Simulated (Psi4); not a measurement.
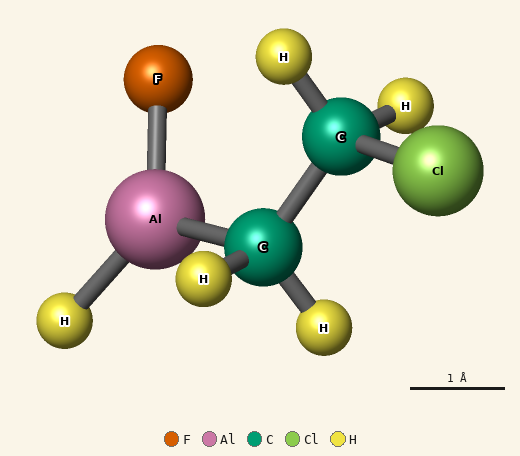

Fig. 1: The input geometry (ball-and-stick view, seen at a tilt). Sticks mark near contacts.

# C2H5AlClF: single-point calculation

The run: single-point calculation of C2H5AlClF. Method and program: r2SCAN/cc-pVDZ, RKS (Psi4 1.11).

The geometry comes from this level: PBE0-D4/def2-TZVP.

The program's output:
```
Psi4 1.11 release

   => Loading Basis Set <=

    Name: CC-PVDZ
    Role: ORBITAL
    Keyword: BASIS

         ---------------------------------------------------------
                                   SCF
                              RKS Reference
                        1 Threads,   1525 MiB Core
         ---------------------------------------------------------

  ==> Geometry <==

    Molecular point group: c1
    Full point group: C1

    Geometry (in Angstrom), charge = 0, multiplicity = 1:

       Center              X                  Y                   Z               Mass
    ------------   -----------------  -----------------  -----------------  -----------------
         F           -1.820117493715     1.903321660065     0.546473934087    18.998403162730
         AL          -0.807417493715     1.036921660065     1.523473934087    26.981538530000
         C            0.372082506285    -0.274078339935     0.681673934087    12.000000000000
         C            0.261582506285    -0.377178339935    -0.816126065913    12.000000000000
         CL           1.380382506285    -1.608778339935    -1.505026065913    34.968852682000
         H           -0.864217493715     1.330821660065     3.071573934087     1.007825032230
         H            0.169782506285    -1.247778339935     1.145573934087     1.007825032230
         H            1.401782506285    -0.029078339935     0.971173934087     1.007825032230
         H           -0.734717493715    -0.676078339935    -1.139026065913     1.007825032230
         H            0.513882506285     0.557021660065    -1.316026065913     1.007825032230

  Running in c1 symmetry.

  Rotational constants: A =      0.33442  B =      0.03535  C =      0.03235 [cm^-1]
  Rotational constants: A =  10025.59607  B =   1059.74327  C =    969.82443 [MHz]
  Nuclear repulsion =  251.605844564933165

  Charge       = 0
  Multiplicity = 1
  Electrons    = 56
  Nalpha       = 28
  Nbeta        = 28

  ==> Algorithm <==

  SCF Algorithm Type is DF.
  DIIS enabled.
  MOM disabled.
  Fractional occupation disabled.
  Guess Type is SAD.
  Energy threshold   = 1.00e-06
  Density threshold  = 1.00e-06
  Integral threshold = 1.00e-12

  ==> Primary Basis <==

  Basis Set: CC-PVDZ
    Blend: CC-PVDZ
    Number of shells: 49
    Number of basis functions: 103
    Number of Cartesian functions: 108
    Spherical Harmonics?: true
    Max angular momentum: 2

  ==> DFT Potential <==

   => LibXC <=

    Version 7.1.2

   => Composite Functional: R2SCAN <=

    r2SCAN Meta-GGA XC Functional  (0.1021/acs.jpclett.0c02405)

    Deriv               =              1
    GGA                 =           TRUE
    Meta                =           TRUE

    Exchange Hybrid     =          FALSE
    MP2 Hybrid          =          FALSE

   => Exchange Functionals <=

    1.0000   XC_MGGA_X_R2SCAN

   => Correlation Functionals <=

    1.0000   XC_MGGA_C_R2SCAN

   => LibXC Density Thresholds  <==

    XC_MGGA_C_R2SCAN:  1.00E-15
    XC_MGGA_X_R2SCAN:  1.00E-11

   => Molecular Quadrature <=

    Radial Scheme          =       TREUTLER
    Pruning Scheme         =           NONE
    Nuclear Scheme         =       TREUTLER

    Blocking Scheme        =         OCTREE
    BS radius alpha        =              1
    Pruning alpha          =              1
    Radial Points          =             75
    Spherical Points       =            302
    Total Points           =         214923
    Total Blocks           =           1665
    Max Points             =            256
    Max Functions          =            103
    Weights Tolerance      =       1.00E-15

   => Loading Basis Set <=

    Name: (CC-PVDZ AUX)
    Role: JKFIT
    Keyword: DF_BASIS_SCF

  ==> Integral Setup <==

  DFHelper Memory: AOs need 0.046 GiB; user supplied 0.046 GiB.
  SCF_SUBTYPE=INCORE selected. In-core MEM_DF algorithm will be used.
  Using in-core AOs.

  ==> MemDFJK: Density-Fitted J/K Matrices <==

    J tasked:                   Yes
    K tasked:                    No
    wK tasked:                   No
    Memory [MiB]:                46
    Algorithm:                 Core
    Schwarz Cutoff:           1E-12
    Mask sparsity (%):       3.6761
    Fitting Condition:        1E-10

   => Auxiliary Basis Set <=

  Basis Set: (CC-PVDZ AUX)
    Blend: CC-PVDZ-JKFIT
    Number of shells: 189
    Number of basis functions: 549
    Number of Cartesian functions: 628
    Spherical Harmonics?: true
    Max angular momentum: 3

  Cached 50.0% of DFT collocation blocks in 0.645 [GiB].

  Minimum eigenvalue in the overlap matrix is 5.1184336198E-03.
  Reciprocal condition number of the overlap matrix is 9.0184001284E-04.
    Using symmetric orthogonalization.

  ==> Pre-Iterations <==

  SCF Guess: Superposition of Atomic Densities via on-the-fly atomic UHF (no occupation information).

   -------------------------
    Irrep   Nso     Nmo
   -------------------------
     A        103     103
   -------------------------
    Total     103     103
   -------------------------

  ==> Iterations <==

                           Total Energy        Delta E     RMS |[F,P]|

   @DF-RKS iter SAD:  -880.99268743775519   -8.80993e+02   0.00000e+00
   @DF-RKS iter   1:  -881.22347173386834   -2.30784e-01   8.65379e-03 DIIS/EDIIS
   @DF-RKS iter   2:  -880.59415409831558    6.29318e-01   1.35299e-02 DIIS/EDIIS
   @DF-RKS iter   3:  -881.61030637975853   -1.01615e+00   1.33568e-03 DIIS/EDIIS
   @DF-RKS iter   4:  -881.61595367537507   -5.64730e-03   9.40364e-04 DIIS/EDIIS
   @DF-RKS iter   5:  -881.61965258827570   -3.69891e-03   1.98599e-04 DIIS/EDIIS
   @DF-RKS iter   6:  -881.61987361363208   -2.21025e-04   6.20693e-05 DIIS
   @DF-RKS iter   7:  -881.61989392324631   -2.03096e-05   1.49508e-05 DIIS
   @DF-RKS iter   8:  -881.61989508716795   -1.16392e-06   3.63638e-06 DIIS
   @DF-RKS iter   9:  -881.61989517329664   -8.61287e-08   6.51029e-07 DIIS
  Energy and wave function converged.

  ==> Post-Iterations <==

   Electrons on quadrature grid:
      Ntotal   =   56.0000717212 ; deviation = 7.172e-05

    Orbital Energies [Eh]
    ---------------------

    Doubly Occupied:

       1A   -101.185106     2A    -55.805534     3A    -24.471996
       4A    -10.111248     5A    -10.051602     6A     -9.348434
       7A     -7.093626     8A     -7.083489     9A     -7.083384
      10A     -4.101745    11A     -2.644683    12A     -2.638787
      13A     -2.634782    14A     -1.109664    15A     -0.818578
      16A     -0.705743    17A     -0.587955    18A     -0.450039
      19A     -0.429315    20A     -0.400053    21A     -0.391962
      22A     -0.367136    23A     -0.364127    24A     -0.352002
      25A     -0.333329    26A     -0.283816    27A     -0.261620
      28A     -0.255754

    Virtual:

      29A     -0.057905    30A     -0.011287    31A      0.001868
      32A      0.041976    33A      0.090244    34A      0.098567
      35A      0.116447    36A      0.129894    37A      0.148399
      38A      0.188531    39A      0.199820    40A      0.235453
      41A      0.258261    42A      0.286418    43A      0.302633
      44A      0.312758    45A      0.346974    46A      0.416813
      47A      0.429816    48A      0.451469    49A      0.501562
      50A      0.517313    51A      0.540367    52A      0.553846
      53A      0.580727    54A      0.604886    55A      0.610644
      56A      0.640491    57A      0.641178    58A      0.666098
      59A      0.674527    60A      0.732137    61A      0.741104
      62A      0.747541    63A      0.769882    64A      0.801547
      65A      0.922660    66A      0.932383    67A      1.010995
      68A      1.086883    69A      1.087797    70A      1.183936
      71A      1.230894    72A      1.278286    73A      1.284151
      74A      1.333436    75A      1.415376    76A      1.467559
      77A      1.484322    78A      1.561418    79A      1.606405
      80A      1.627656    81A      1.628827    82A      1.649069
      83A      1.693175    84A      1.706954    85A      1.730478
      86A      1.844755    87A      1.857103    88A      1.883637
      89A      1.973503    90A      1.988768    91A      2.137267
      92A      2.160468    93A      2.261179    94A      2.385781
      95A      2.485405    96A      2.506848    97A      2.530418
      98A      2.623127    99A      3.583132   100A      3.587032
     101A      3.603331   102A      3.648534   103A      3.691142

    Final Occupation by Irrep:
              A
    DOCC [    28 ]
    NA   [    28 ]
    NB   [    28 ]

  @DF-RKS Final Energy:  -881.61989517329664

   => Energetics <=

    Nuclear Repulsion Energy =            251.6058445649331645
    One-Electron Energy =               -1718.8978944023431268
    Two-Electron Energy =                 655.7201128594315378
    DFT Exchange-Correlation Energy =     -70.0479581953183015
    Empirical Dispersion Energy =           0.0000000000000000
    VV10 Nonlocal Energy =                  0.0000000000000000
    Total Energy =                       -881.6198951732966407

Computation Completed

Properties will be evaluated at   0.000000,   0.000000,   0.000000 [a0]

Properties computed using the SCF density matrix

 Multipole Moments:

 ------------------------------------------------------------------------------------
     Multipole            Electronic (a.u.)      Nuclear  (a.u.)        Total (a.u.)
 ------------------------------------------------------------------------------------

 L = 1.  Multiply by 2.5417464519 to convert [e a0] to [Debye]
 Dipole X            :         -1.7110084            1.6582731           -0.0527353
 Dipole Y            :          1.4987265           -1.3454605            0.1532660
 Dipole Z            :         -1.3491459            2.0116896            0.6625438
 Magnitude           :                                                    0.6820819

 ------------------------------------------------------------------------------------

	total time  =         21 seconds =       0.35 minutes

  Variable Map:
  ----------------------------------------------------------------------------
  "CURRENT ENERGY"              =>    -881.619895173297
  "CURRENT REFERENCE ENERGY"    =>    -881.619895173297
  "DD SOLVATION ENERGY"         =>       0.000000000000
  "DFT FUNCTIONAL TOTAL ENERGY" =>    -881.619895173297
  "DFT TOTAL ENERGY"            =>    -881.619895173297
  "DFT VV10 ENERGY"             =>       0.000000000000
  "DFT XC ENERGY"               =>     -70.047958195318
  "GRID ELECTRONS ALPHA"        =>      28.000035860599
  "GRID ELECTRONS BETA"         =>      28.000035860599
  "GRID ELECTRONS TOTAL"        =>      56.000071721199
  "NUCLEAR REPULSION ENERGY"    =>     251.605844564933
  "ONE-ELECTRON ENERGY"         =>   -1718.897894402343
  "PCM POLARIZATION ENERGY"     =>       0.000000000000
  "PE ENERGY"                   =>       0.000000000000
  "SCF ITERATION ENERGY"        =>    -881.619895173297
  "SCF ITERATIONS"              =>       9.000000000000
  "SCF TOTAL ENERGY"            =>    -881.619895173297
  "TWO-ELECTRON ENERGY"         =>     655.720112859432
  "XC GRID RADIAL POINTS"       =>      75.000000000000
  "XC GRID SPHERICAL POINTS"    =>     302.000000000000
  "XC GRID TOTAL POINTS"        =>  214923.000000000000

  Array Variable Map:
  ----------------------------------------------------------------------------
  "CURRENT DIPOLE"              =>      -0.052735299556 ... 0.662543767542 1 by 3
  "SCF DIPOLE"                  =>      -0.052735299556 ... 0.662543767542 1 by 3
  "SCF TOTAL ENERGIES"          =>    -880.992687437755 ... -881.619895173297 1 by 10

    Psi4 run time: 0:00:21.12
```

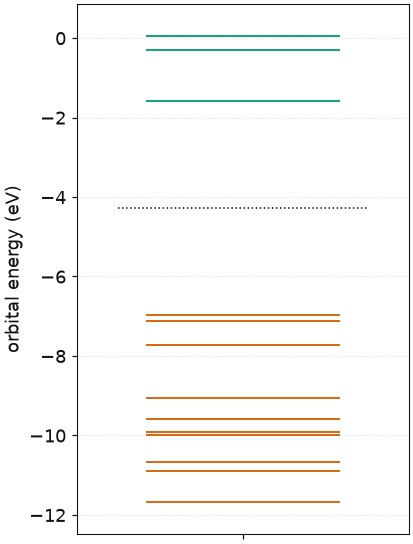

Fig. 2: Orbital energies near the frontier; the dotted line parts filled from empty levels, and levels within 0.02 eV of each other stand side by side. Highest filled −6.96 eV, lowest empty −1.58 eV, 5.38 eV apart.

This output came from the following input.

Input file (job.dat):
```
memory 1.6 GB

molecule geom {
  F     -1.799100     1.836700     0.230400
  Al    -0.786400     0.970300     1.207400
  C      0.393100    -0.340700     0.365600
  C      0.282600    -0.443800    -1.132200
  Cl     1.401400    -1.675400    -1.821100
  H     -0.843200     1.264200     2.755500
  H      0.190800    -1.314400     0.829500
  H      1.422800    -0.095700     0.655100
  H     -0.713700    -0.742700    -1.455100
  H      0.534900     0.490400    -1.632100
  units angstrom
  symmetry c1
}

set {
  basis cc-pVDZ
  reference rks
  scf_type df
  scf_initial_accelerator ediis
}

result, w = energy('r2scan', return_wfn=True)
print_variables()
```

Run as:
```bash
psi4 -n 1 job.dat job.out
```

Summary:

- outcome: converged
- total energy: −881.619895 hartree
- basis functions: 103
- HOMO: −6.96 eV
- LUMO: −1.58 eV
- dipole moment: 1.73 D
- hardware: 1 thread of AMD EPYC (Zen 3), 64 GiB of memory available, shared host
- wall time: 23 s
- peak memory: 0.95 GiB
